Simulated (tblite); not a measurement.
**Run report: C$_{5}$H$_{11}$P, geometry relaxation (part 1 of 2)**

C$_{5}$H$_{11}$P, computed with GFN2-xTB geometry optimisation, gas phase (tblite 0.8.0).

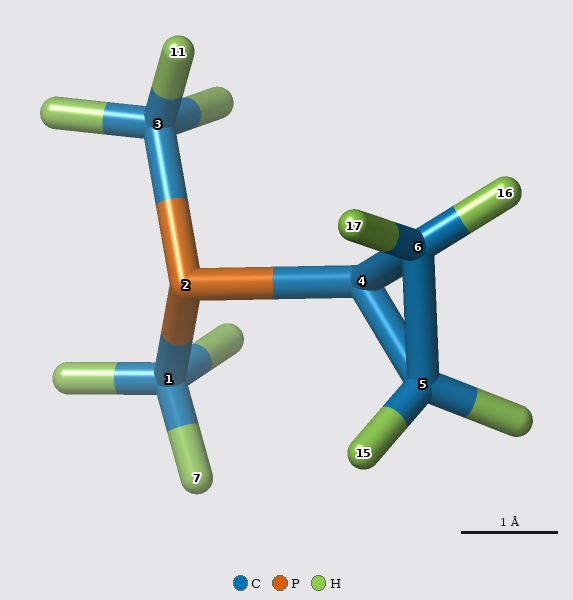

Figure 1. The starting structure (stick view, seen at a tilt; atoms are numbered from 1 in the order of the input). Bond lengths as drawn: C–C 1.50 to 1.52 Å, C–H 1.07 to 1.11 Å and C–P 1.82 to 1.83 Å.

### The input
```
{"job": {"kind": "relax", "xc": "GFN2-xTB", "basis": "xTB"}, "charge": 0, "multiplicity": 1}
C     -1.921600    -0.758900     0.489400
P     -0.592300     0.483000     0.677600
C     -1.115300     1.721400    -0.543600
C      0.747000    -0.342700    -0.266400
C      1.719400    -1.193900     0.525600
C      2.146900     0.135900    -0.040000
H     -1.697800    -1.660600     1.051600
H     -2.068500    -1.030500    -0.553500
H     -2.869700    -0.357900     0.870300
H     -2.040900     2.224800    -0.205200
H     -0.353700     2.485100    -0.681400
H     -1.329600     1.267700    -1.520100
H      0.483700    -0.682700    -1.247500
H      2.108700    -2.089100     0.041100
H      1.614000    -1.270200     1.596100
H      2.824000     0.137000    -0.873700
H      2.338900     0.943600     0.669700
```

The first line tells a small driver script what to run in tblite; the rest is the geometry in Å.

Hardware: 1 CPU thread, shared host.

Launched with:
```bash
OMP_NUM_THREADS=1 python <driver script> task.json out
```

### Output
```
step      E/eV     max force
  0    -511.48862    1.220
  1    -511.53825    0.572
  2    -511.54847    0.210
  3    -511.55135    0.137
  4    -511.55288    0.109
  5    -511.55415    0.086
  6    -511.55524    0.079
  7    -511.55594    0.070
  8    -511.55648    0.074
  9    -511.55716    0.066
 10    -511.55804    0.087
 11    -511.55879    0.068
 12    -511.55921    0.042
 13    -511.55949    0.038
 14    -511.55979    0.047
 15    -511.56009    0.052
 16    -511.56031    0.031
 17    -511.56042    0.030
 18    -511.56052    0.028
 19    -511.56062    0.026
 20    -511.56070    0.021
 21    -511.56075    0.017
 22    -511.56080    0.017
 23    -511.56086    0.025
 24    -511.56095    0.029
 25    -511.56103    0.020
 26    -511.56107    0.015
 27    -511.56110    0.011
 28    -511.56113    0.011
 29    -511.56114    0.008
```

### Trajectory as extended XYZ (Å, eV, eV/Å), 28 of the 30 frames kept, from step=0 to step=29
```
17
Properties=species:S:1:pos:R:3:forces:R:3 step=0 energy=-511.48862
C    -1.9216   -0.7589    0.4894   -0.6420  -0.1750  -0.2210
P    -0.5923    0.4830    0.6776    0.5500   0.0650   1.0870
C    -1.1153    1.7214   -0.5436   -0.8140   0.4440  -0.7690
C     0.7470   -0.3427   -0.2664    0.1070  -0.0470   0.7260
C     1.7194   -1.1939    0.5256    0.1490   0.3160  -0.6470
C     2.1469    0.1359   -0.0400    0.0860  -0.1320   0.4950
H    -1.6978   -1.6606    1.0516    0.1550   0.0080   0.0920
H    -2.0685   -1.0305   -0.5535    0.0070  -0.0380  -0.1750
H    -2.8697   -0.3579    0.8703    0.2590   0.0150  -0.0300
H    -2.0409    2.2248   -0.2052    0.4270  -0.2430  -0.0250
H    -0.3537    2.4851   -0.6814    0.0900  -0.0400   0.1100
H    -1.3296    1.2677   -1.5201    0.0610   0.0170   0.1060
H     0.4837   -0.6827   -1.2475   -0.0790  -0.1570  -0.4840
H     2.1087   -2.0891    0.0411   -0.1430   0.2100   0.2090
H     1.6140   -1.2702    1.5961   -0.1170  -0.0080  -0.0360
H     2.8240    0.1370   -0.8737    0.1270   0.0070  -0.1760
H     2.3389    0.9436    0.6697   -0.2240  -0.2400  -0.2610
17
Properties=species:S:1:pos:R:3:forces:R:3 step=1 energy=-511.53825
C    -1.9307   -0.7614    0.4862   -0.1080  -0.1200  -0.0680
P    -0.5845    0.4839    0.6932    0.0750   0.1520   0.5460
C    -1.1269    1.7278   -0.5546   -0.0770   0.1130  -0.1880
C     0.7485   -0.3434   -0.2560   -0.1890  -0.0900   0.0080
C     1.7215   -1.1894    0.5163    0.1320   0.0030   0.1070
C     2.1481    0.1340   -0.0329    0.3040  -0.0440  -0.0370
H    -1.6956   -1.6605    1.0530    0.0840   0.0410   0.0310
H    -2.0684   -1.0310   -0.5560    0.0030  -0.0290  -0.1930
H    -2.8660   -0.3577    0.8699    0.0300   0.0760   0.0300
H    -2.0348    2.2213   -0.2056    0.0630  -0.0450   0.0460
H    -0.3524    2.4846   -0.6799   -0.0060  -0.0640   0.0620
H    -1.3288    1.2679   -1.5186   -0.0080  -0.0850  -0.1130
H     0.4826   -0.6849   -1.2544    0.0170   0.0400   0.0090
H     2.1066   -2.0861    0.0441   -0.0740   0.0880   0.0880
H     1.6123   -1.2703    1.5956   -0.0730   0.0010  -0.2730
H     2.8258    0.1371   -0.8763   -0.0270   0.0250   0.0060
H     2.3357    0.9402    0.6659   -0.1450  -0.0620  -0.0620
17
Properties=species:S:1:pos:R:3:forces:R:3 step=2 energy=-511.54847
C    -1.9341   -0.7640    0.4845    0.0600  -0.0100  -0.0270
P    -0.5819    0.4868    0.7053   -0.0840   0.1010   0.1640
C    -1.1301    1.7308   -0.5596    0.1060  -0.0750   0.0450
C     0.7453   -0.3451   -0.2543    0.0350  -0.0210   0.0640
C     1.7242   -1.1886    0.5168    0.0570   0.0780  -0.0150
C     2.1538    0.1329   -0.0324    0.0000  -0.1380  -0.0480
H    -1.6938   -1.6598    1.0537    0.0540   0.0190   0.0150
H    -2.0683   -1.0316   -0.5598    0.0180  -0.0040  -0.1240
H    -2.8649   -0.3563    0.8704   -0.0210   0.0630   0.0280
H    -2.0327    2.2200   -0.2048   -0.0480   0.0220   0.0490
H    -0.3523    2.4833   -0.6785    0.0020  -0.0270   0.0270
H    -1.3288    1.2664   -1.5203   -0.0120  -0.0930  -0.1150
H     0.4827   -0.6846   -1.2553   -0.0010   0.0580   0.0680
H     2.1050   -2.0841    0.0461   -0.0300   0.0000   0.0350
H     1.6107   -1.2703    1.5907   -0.0680  -0.0040  -0.1100
H     2.8256    0.1376   -0.8765    0.0310   0.0230  -0.0560
H     2.3326    0.9386    0.6643   -0.0960   0.0110  -0.0010
17
Properties=species:S:1:pos:R:3:forces:R:3 step=3 energy=-511.55135
C    -1.9342   -0.7648    0.4835    0.0560   0.0380  -0.0210
P    -0.5825    0.4893    0.7116   -0.0790   0.0330   0.0020
C    -1.1295    1.7304   -0.5605    0.0540  -0.1080   0.0650
C     0.7454   -0.3459   -0.2522   -0.0130   0.0290   0.0430
C     1.7259   -1.1869    0.5162    0.0280  -0.0420   0.0010
C     2.1550    0.1301   -0.0329    0.0160   0.0170  -0.0490
H    -1.6923   -1.6592    1.0542    0.0410   0.0150   0.0030
H    -2.0680   -1.0318   -0.5630    0.0320   0.0170  -0.0510
H    -2.8648   -0.3548    0.8709    0.0040   0.0310   0.0040
H    -2.0329    2.2199   -0.2038   -0.0170   0.0060   0.0200
H    -0.3522    2.4826   -0.6776    0.0150  -0.0120   0.0130
H    -1.3290    1.2644   -1.5227    0.0070  -0.0640  -0.0370
H     0.4827   -0.6835   -1.2546   -0.0120   0.0650   0.1000
H     2.1040   -2.0835    0.0474   -0.0160  -0.0250   0.0150
H     1.6091   -1.2704    1.5876   -0.0580  -0.0020  -0.0370
H     2.8262    0.1381   -0.8778    0.0230   0.0160  -0.0480
H     2.3300    0.9382    0.6637   -0.0800  -0.0130  -0.0220
17
Properties=species:S:1:pos:R:3:forces:R:3 step=4 energy=-511.55288
C    -1.9335   -0.7645    0.4825    0.0270   0.0350  -0.0140
P    -0.5840    0.4910    0.7150   -0.0380  -0.0150  -0.0530
C    -1.1286    1.7283   -0.5600    0.0030  -0.0630   0.0300
C     0.7450   -0.3457   -0.2503    0.0080   0.0440   0.0520
C     1.7273   -1.1870    0.5158   -0.0110  -0.0150  -0.0120
C     2.1561    0.1293   -0.0338   -0.0180   0.0270  -0.0410
H    -1.6907   -1.6587    1.0545    0.0300   0.0280  -0.0140
H    -2.0672   -1.0316   -0.5655    0.0400   0.0310   0.0000
H    -2.8646   -0.3536    0.8713    0.0280   0.0070  -0.0160
H    -2.0330    2.2198   -0.2030    0.0220  -0.0200  -0.0050
H    -0.3518    2.4819   -0.6770    0.0040  -0.0290   0.0100
H    -1.3289    1.2623   -1.5244    0.0210  -0.0400   0.0280
H     0.4824   -0.6819   -1.2525   -0.0280   0.0580   0.0880
H     2.1031   -2.0837    0.0483   -0.0010  -0.0580  -0.0100
H     1.6072   -1.2704    1.5854   -0.0450  -0.0030   0.0140
H     2.8269    0.1386   -0.8793    0.0140   0.0150  -0.0410
H     2.3272    0.9377    0.6628   -0.0550  -0.0020  -0.0150
17
Properties=species:S:1:pos:R:3:forces:R:3 step=5 energy=-511.55415
C    -1.9324   -0.7637    0.4815    0.0000   0.0170  -0.0090
P    -0.5859    0.4921    0.7169    0.0130  -0.0380  -0.0510
C    -1.1279    1.7256   -0.5591   -0.0270  -0.0060  -0.0130
C     0.7449   -0.3447   -0.2476    0.0020   0.0420   0.0310
C     1.7281   -1.1870    0.5152   -0.0240  -0.0200  -0.0140
C     2.1567    0.1290   -0.0355   -0.0210   0.0400  -0.0160
H    -1.6889   -1.6576    1.0545    0.0210   0.0340  -0.0270
H    -2.0657   -1.0308   -0.5675    0.0410   0.0370   0.0300
H    -2.8638   -0.3524    0.8712    0.0380  -0.0070  -0.0290
H    -2.0326    2.2193   -0.2024    0.0420  -0.0380  -0.0210
H    -0.3515    2.4807   -0.6762   -0.0060  -0.0470   0.0090
H    -1.3283    1.2598   -1.5252    0.0290  -0.0240   0.0680
H     0.4815   -0.6793   -1.2490   -0.0450   0.0440   0.0580
H     2.1025   -2.0850    0.0488   -0.0040  -0.0510  -0.0160
H     1.6047   -1.2706    1.5839   -0.0260  -0.0020   0.0390
H     2.8277    0.1394   -0.8813   -0.0050   0.0140  -0.0260
H     2.3238    0.9373    0.6619   -0.0280   0.0040  -0.0140
17
Properties=species:S:1:pos:R:3:forces:R:3 step=6 energy=-511.55524
C    -1.9314   -0.7628    0.4803   -0.0100   0.0020  -0.0030
P    -0.5874    0.4926    0.7180    0.0500  -0.0320  -0.0170
C    -1.1274    1.7230   -0.5586   -0.0310   0.0290  -0.0310
C     0.7448   -0.3430   -0.2447    0.0020   0.0220   0.0040
C     1.7286   -1.1875    0.5145   -0.0280  -0.0060  -0.0050
C     2.1568    0.1293   -0.0374   -0.0190   0.0200   0.0100
H    -1.6867   -1.6559    1.0539    0.0140   0.0260  -0.0290
H    -2.0635   -1.0293   -0.5690    0.0370   0.0340   0.0330
H    -2.8624   -0.3514    0.8705    0.0300  -0.0130  -0.0330
H    -2.0315    2.2181   -0.2022    0.0340  -0.0400  -0.0250
H    -0.3513    2.4786   -0.6752   -0.0030  -0.0480   0.0040
H    -1.3273    1.2568   -1.5247    0.0270  -0.0210   0.0710
H     0.4799   -0.6761   -1.2447   -0.0600   0.0250   0.0110
H     2.1017   -2.0871    0.0491   -0.0140  -0.0280  -0.0150
H     1.6019   -1.2707    1.5831   -0.0030   0.0000   0.0370
H     2.8284    0.1404   -0.8837   -0.0290   0.0150  -0.0050
H     2.3201    0.9370    0.6608    0.0020   0.0160  -0.0060
17
Properties=species:S:1:pos:R:3:forces:R:3 step=8 energy=-511.55648
C    -1.9298   -0.7614    0.4790    0.0190   0.0050   0.0070
P    -0.5870    0.4923    0.7190    0.0370   0.0160   0.0390
C    -1.1274    1.7208   -0.5586    0.0150   0.0030   0.0100
C     0.7447   -0.3405   -0.2418   -0.0100  -0.0180  -0.0280
C     1.7279   -1.1883    0.5139   -0.0130   0.0060   0.0100
C     2.1561    0.1300   -0.0389   -0.0040  -0.0130   0.0310
H    -1.6835   -1.6531    1.0519    0.0100  -0.0120  -0.0120
H    -2.0592   -1.0261   -0.5696    0.0260   0.0180  -0.0080
H    -2.8599   -0.3506    0.8683   -0.0060  -0.0010  -0.0180
H    -2.0296    2.2152   -0.2030   -0.0200  -0.0110  -0.0100
H    -0.3509    2.4742   -0.6742    0.0240  -0.0110  -0.0100
H    -1.3250    1.2519   -1.5216    0.0110  -0.0370   0.0120
H     0.4747   -0.6712   -1.2397   -0.0590   0.0010  -0.0440
H     2.0997   -2.0904    0.0488   -0.0320   0.0210   0.0000
H     1.5988   -1.2709    1.5834    0.0200   0.0010   0.0020
H     2.8272    0.1424   -0.8864   -0.0460   0.0120   0.0160
H     2.3162    0.9378    0.6595    0.0290   0.0210   0.0040
17
Properties=species:S:1:pos:R:3:forces:R:3 step=9 energy=-511.55716
C    -1.9284   -0.7605    0.4786    0.0360   0.0120   0.0110
P    -0.5855    0.4924    0.7202    0.0080   0.0370   0.0520
C    -1.1271    1.7198   -0.5583    0.0390  -0.0240   0.0380
C     0.7443   -0.3397   -0.2412   -0.0190  -0.0290  -0.0290
C     1.7269   -1.1887    0.5139   -0.0050   0.0110   0.0120
C     2.1555    0.1303   -0.0387   -0.0020  -0.0200   0.0250
H    -1.6815   -1.6520    1.0503    0.0070  -0.0310   0.0000
H    -2.0561   -1.0237   -0.5700    0.0220   0.0100  -0.0290
H    -2.8586   -0.3504    0.8665   -0.0220   0.0050  -0.0070
H    -2.0291    2.2132   -0.2039   -0.0410   0.0070  -0.0010
H    -0.3499    2.4714   -0.6740    0.0340   0.0140  -0.0170
H    -1.3233    1.2482   -1.5191    0.0040  -0.0440  -0.0180
H     0.4700   -0.6686   -1.2384   -0.0420  -0.0070  -0.0500
H     2.0977   -2.0916    0.0485   -0.0340   0.0370   0.0060
H     1.5979   -1.2709    1.5840    0.0230   0.0010  -0.0170
H     2.8251    0.1438   -0.8873   -0.0400   0.0060   0.0180
H     2.3153    0.9389    0.6589    0.0310   0.0140   0.0070
17
Properties=species:S:1:pos:R:3:forces:R:3 step=10 energy=-511.55804
C    -1.9260   -0.7589    0.4782    0.0430   0.0140   0.0130
P    -0.5830    0.4931    0.7230   -0.0270   0.0470   0.0520
C    -1.1262    1.7181   -0.5574    0.0530  -0.0420   0.0540
C     0.7434   -0.3389   -0.2408   -0.0310  -0.0280  -0.0180
C     1.7253   -1.1890    0.5140    0.0000   0.0160   0.0090
C     2.1546    0.1304   -0.0379   -0.0080  -0.0170   0.0080
H    -1.6787   -1.6509    1.0482    0.0020  -0.0430   0.0100
H    -2.0511   -1.0201   -0.5709    0.0220   0.0060  -0.0400
H    -2.8572   -0.3501    0.8637   -0.0290   0.0070   0.0050
H    -2.0290    2.2104   -0.2052   -0.0460   0.0210   0.0030
H    -0.3480    2.4677   -0.6740    0.0330   0.0360  -0.0230
H    -1.3208    1.2423   -1.5159    0.0020  -0.0440  -0.0350
H     0.4625   -0.6651   -1.2375   -0.0120  -0.0120  -0.0390
H     2.0943   -2.0926    0.0482   -0.0270   0.0450   0.0080
H     1.5970   -1.2710    1.5845    0.0200   0.0000  -0.0310
H     2.8214    0.1459   -0.8882   -0.0230  -0.0030   0.0140
H     2.3145    0.9406    0.6582    0.0280  -0.0010   0.0100
17
Properties=species:S:1:pos:R:3:forces:R:3 step=11 energy=-511.55879
C    -1.9231   -0.7573    0.4780    0.0280   0.0050   0.0110
P    -0.5809    0.4944    0.7266   -0.0440   0.0340   0.0370
C    -1.1247    1.7161   -0.5559    0.0420  -0.0330   0.0420
C     0.7420   -0.3386   -0.2406   -0.0360  -0.0130   0.0020
C     1.7238   -1.1889    0.5141   -0.0030   0.0160   0.0000
C     2.1534    0.1303   -0.0369   -0.0190  -0.0010  -0.0130
H    -1.6759   -1.6506    1.0462   -0.0060  -0.0390   0.0110
H    -2.0459   -1.0165   -0.5722    0.0260   0.0080  -0.0280
H    -2.8562   -0.3497    0.8610   -0.0200   0.0010   0.0090
H    -2.0295    2.2080   -0.2065   -0.0240   0.0210  -0.0010
H    -0.3456    2.4647   -0.6745    0.0180   0.0390  -0.0240
H    -1.3183    1.2359   -1.5131    0.0060  -0.0320  -0.0220
H     0.4552   -0.6620   -1.2374    0.0170  -0.0120  -0.0140
H     2.0906   -2.0928    0.0481   -0.0140   0.0370   0.0020
H     1.5966   -1.2710    1.5847    0.0140   0.0000  -0.0280
H     2.8175    0.1478   -0.8888   -0.0040  -0.0120   0.0060
H     2.3143    0.9422    0.6576    0.0200  -0.0180   0.0090
17
Properties=species:S:1:pos:R:3:forces:R:3 step=12 energy=-511.55921
C    -1.9213   -0.7565    0.4781    0.0040  -0.0070   0.0080
P    -0.5804    0.4956    0.7293   -0.0360   0.0110   0.0180
C    -1.1233    1.7147   -0.5547    0.0180  -0.0080   0.0130
C     0.7405   -0.3387   -0.2404   -0.0310   0.0060   0.0170
C     1.7228   -1.1885    0.5141   -0.0100   0.0130  -0.0070
C     2.1524    0.1303   -0.0365   -0.0270   0.0120  -0.0230
H    -1.6746   -1.6511    1.0453   -0.0110  -0.0240   0.0050
H    -2.0426   -1.0144   -0.5734    0.0300   0.0120  -0.0060
H    -2.8559   -0.3496    0.8597   -0.0060  -0.0090   0.0070
H    -2.0299    2.2069   -0.2073    0.0050   0.0120  -0.0090
H    -0.3441    2.4638   -0.6752   -0.0010   0.0260  -0.0200
H    -1.3168    1.2319   -1.5118    0.0130  -0.0170   0.0040
H     0.4515   -0.6606   -1.2378    0.0300  -0.0090   0.0090
H     2.0883   -2.0922    0.0480   -0.0030   0.0210  -0.0070
H     1.5966   -1.2711    1.5843    0.0080   0.0000  -0.0140
H     2.8152    0.1486   -0.8891    0.0050  -0.0170  -0.0020
H     2.3146    0.9427    0.6575    0.0120  -0.0250   0.0070
17
Properties=species:S:1:pos:R:3:forces:R:3 step=13 energy=-511.55949
C    -1.9204   -0.7563    0.4783   -0.0140  -0.0140   0.0060
P    -0.5808    0.4965    0.7312   -0.0190  -0.0060   0.0050
C    -1.1224    1.7140   -0.5539   -0.0030   0.0150  -0.0110
C     0.7391   -0.3387   -0.2401   -0.0200   0.0180   0.0220
C     1.7221   -1.1879    0.5139   -0.0150   0.0080  -0.0110
C     2.1514    0.1305   -0.0368   -0.0250   0.0180  -0.0220
H    -1.6743   -1.6520    1.0450   -0.0140  -0.0100  -0.0020
H    -2.0404   -1.0131   -0.5741    0.0300   0.0150   0.0100
H    -2.8560   -0.3497    0.8592    0.0040  -0.0170   0.0020
H    -2.0301    2.2067   -0.2079    0.0240   0.0050  -0.0150
H    -0.3433    2.4639   -0.6759   -0.0140   0.0110  -0.0140
H    -1.3158    1.2297   -1.5111    0.0180  -0.0070   0.0240
H     0.4504   -0.6602   -1.2379    0.0280  -0.0050   0.0220
H     2.0871   -2.0913    0.0478    0.0030   0.0080  -0.0150
H     1.5969   -1.2711    1.5838    0.0040   0.0020   0.0000
H     2.8142    0.1486   -0.8891    0.0060  -0.0170  -0.0080
H     2.3151    0.9424    0.6576    0.0070  -0.0250   0.0050
17
Properties=species:S:1:pos:R:3:forces:R:3 step=14 energy=-511.55979
C    -1.9197   -0.7563    0.4787   -0.0260  -0.0180   0.0030
P    -0.5817    0.4974    0.7333    0.0010  -0.0170  -0.0040
C    -1.1213    1.7134   -0.5531   -0.0200   0.0310  -0.0290
C     0.7373   -0.3383   -0.2392   -0.0040   0.0260   0.0200
C     1.7211   -1.1872    0.5136   -0.0150   0.0010  -0.0100
C     2.1498    0.1310   -0.0374   -0.0150   0.0160  -0.0140
H    -1.6742   -1.6531    1.0447   -0.0140   0.0020  -0.0070
H    -2.0375   -1.0115   -0.5746    0.0260   0.0140   0.0220
H    -2.8560   -0.3502    0.8588    0.0070  -0.0230  -0.0010
H    -2.0299    2.2067   -0.2089    0.0320   0.0010  -0.0190
H    -0.3428    2.4644   -0.6771   -0.0210  -0.0040  -0.0070
H    -1.3144    1.2272   -1.5100    0.0210   0.0010   0.0360
H     0.4499   -0.6600   -1.2376    0.0190  -0.0010   0.0300
H     2.0859   -2.0902    0.0473    0.0060  -0.0030  -0.0220
H     1.5973   -1.2711    1.5833    0.0010   0.0040   0.0110
H     2.8132    0.1482   -0.8894    0.0010  -0.0140  -0.0120
H     2.3159    0.9416    0.6579    0.0010  -0.0180   0.0030
```

Cost: the GFN2-xTB geometry optimisation behind this (17 atoms in its input) took 0.14 s (wall time) on one thread of Arm Neoverse V2, with a peak memory of 0.18 GiB. The machine was shared, so the time is rough.
